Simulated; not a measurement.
## Single-point calculation of C₂H₄Si

System: C₂H₄Si.
Method: B3LYP/def2-TZVP, RKS.

The geometry was optimised with PBE0/def2-SVP.

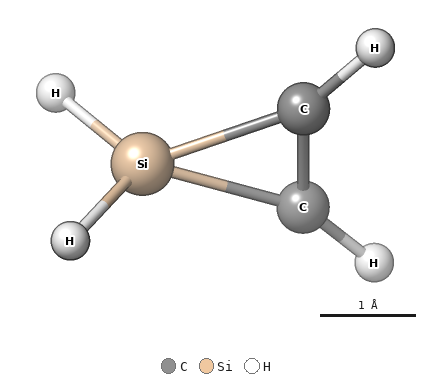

Fig. 1: The structure (ball-and-stick view, seen at a tilt). Bond lengths as drawn: C–C 1.34 Å, C–H 1.09 Å, C–Si 1.82 Å and H–Si 1.49 Å.

Input:
```yaml
basis:
  gaussian:
    orbitals: def2-TZVP
crystal:
  periodic: [false, false, false]
  atoms:
    - {symbol: C, position_ang: [-0.586377, 0.349044, -0.469622]}
    - {symbol: C, position_ang: [-0.265796, 0.709317, 0.776049]}
    - {symbol: Si, position_ang: [0.480238, -0.892600, 0.331169]}
    - {symbol: H, position_ang: [-1.179678, 0.768175, -1.286960]}
    - {symbol: H, position_ang: [-0.479171, 1.555299, 1.435200]}
    - {symbol: H, position_ang: [1.926310, -1.012832, -0.006328]}
    - {symbol: H, position_ang: [-0.069625, -2.178503, 0.844592]}
hamiltonian:
  xc: {name: B3LYP}
```

Command:
```bash
dft run in.yaml --threads 1 --pin off --max-ram 3480MiB --events-out events.jsonl --progress --plain --runs-dir runs
```

Log:
```
Functional definition: B3LYP
  name "B3LYP"
  parameter a0 = 0.2
  parameter ax = 0.72
  parameter ac = 0.81
  exchange = (1 - a0 - ax)*slater_x + ax*b88_x + a0*exact_x
  correlation = (1 - ac)*vwn_rpa_c + ac*lyp_c
797 factors; their error is unknown
mean field evaluation 1: about -10008.3425 eV, gradient 5.6e1 eV
mean field evaluation 2: about -9995.0130 eV, gradient 8.5e1 eV
mean field evaluation 4: about -10016.2029 eV, gradient 2.9e0 eV
mean field evaluation 8: about -10016.2490 eV, gradient 3.3e-2 eV
mean field -10016.24902595 eV, -368.0903624461 hartree, gradient 1.9e-5 eV, S^2 0.000000; 0 other end points of the search recorded, 0 dependent functions left out
reference -10016.24926287 eV, -368.0903711530 hartree; 15, 15 occupied and 108, 108 virtual orbitals, 797 factors
Total energy: -10016.24926287 eV, -368.0903711530 hartree
```

Results in brief:

| quantity | value |
| --- | --- |
| outcome | converged |
| total energy | −368.090371 hartree |
| basis functions | 123 |
| SCF solution under orbital rotations | stable |
| hardware | 1 thread of Intel Xeon @ 2.50GHz (Skylake/Cascade Lake), 32 GiB of memory available, shared host |
| wall time | 2.2 s |
| peak memory | 0.19 GiB |
